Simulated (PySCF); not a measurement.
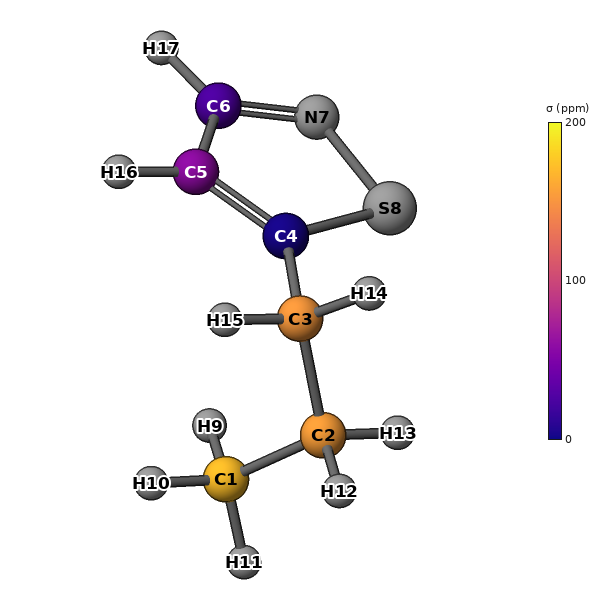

Atoms are coloured by their isotropic NMR shieldings (C only, the others grey). Geometry: an end point of a reaction path computed with GFN2-xTB. Method: GIAO PBE0/pcSseg-1 NMR shielding, non-relativistic, gas phase (PySCF 2.14.0).

List the isotropic NMR shieldings of the C atoms.

| atom | σ (ppm) |
| --- | --- |
| C1 | 172.5 |
| C2 | 155.8 |
| C3 | 152.6 |
| C4 | 3.8 |
| C5 | 59.5 |
| C6 | 26.6 |

Timing: the PBE0/pcSseg-1 NMR shielding run behind this (17 atoms in its input) took 22 s on one thread of AMD EPYC 7B13, with a peak memory of 0.87 GiB. The host was shared with other jobs.
